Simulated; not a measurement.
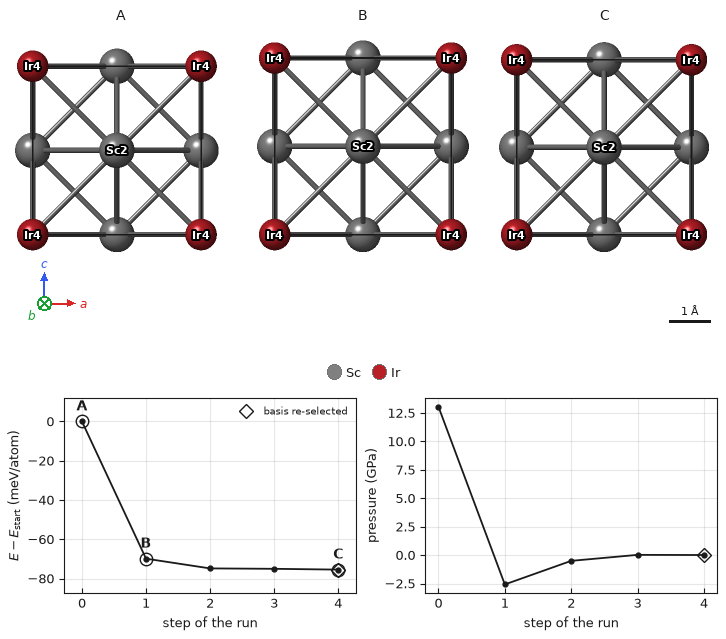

Frames of a relaxation of crystalline Sc3Ir (built on the Cu3Au (L1_2)_221 type) (coarse preliminary run), marked on the history of the run. A ball-and-stick model of the cell of the calculation, seen along the b axis.

Case: Cu3Au (L1_2) type (Pm-3m, No. 221).

Level of theory: DFT PBE, scalar-relativistic, plane waves, PAW.

Input file:
```yaml
crystal:
  lattice:
    - [4.115810005, 0.0, 0.0]
    - [0.0, 4.115810005, 0.0]
    - [0.0, 0.0, 4.115810005]
  atoms:
    - { symbol: Sc, position: [0.0, 0.5, 0.5] }
    - { symbol: Sc, position: [0.5, 0.0, 0.5] }
    - { symbol: Sc, position: [0.5, 0.5, 0.0] }
    - { symbol: Ir, position: [0.0, 0.0, 0.0] }
basis:
  ecutwfc: 420
kpoints:
  mp_grid: { grid: [4, 4, 4] }
hamiltonian:
  xc: pbe
scf:
  occupations: { method: gaussian, width: 0.1 }
  lower_state_search: "off"
output:
  forces: true
  stress: true
  eigenvalues: true
relax:
  adjacent_minimum: "off"
  f_tol: 0.04
  max_steps: 70
  cell: { stress_tol: 0.4 }
```

Run as
```bash
dft run input.yaml --threads 1 --pin off --max-ram 2560MiB --backend cpu --events-out ev --progress --plain --runs-dir out
```

Question: What happens along the run?

Answer: No atom moves by more than 0.005 Å relative to the cell. The volume changes by +11.8 %, with a = b = c 4.116 → 4.272 Å (+3.8 %). Among the contacts that change: Sc1–Ir4 2.910 → 3.021 Å, Sc1–Sc2 2.910 → 3.021 Å. The space group stays Pm-3m (No. 221). Over 3 accepted moves (4 points after the start) the energy falls by 75.5 meV per atom. All forces vanish by symmetry, so only the cell relaxes. Pressure: 13.06 GPa at the start and 0.01 GPa at the end. The SCF was repeated once at an unchanged geometry on a basis and grid sized afresh for the cell, which shifted the energy by 0.4 meV per atom at most. From step 0 to 1: volume +15.3 %, energy −69.9 meV per atom. From step 1 to 4: volume −3.0 %, energy −5.6 meV per atom.

```csv
step,"E − E(0), meV/atom","pressure, GPa","volume, Å³/atom",note
0,0.00,13.06,17.430,
1,-69.88,-2.58,20.106,
2,-74.83,-0.50,19.610,
3,-75.04,0.02,19.493,
4,-75.45,0.01,19.493,"same geometry, new basis"
```

Limits of the set-up: the k-point mesh is coarse for a cell with partly filled bands.

Cost: the PBE cell relaxation behind this (4 atoms in its input) took 11 s on one thread of Intel Xeon Platinum 8488C (Sapphire Rapids), with a peak memory of 0.39 GiB. The host was shared, so the time is rough. The program was a development build.
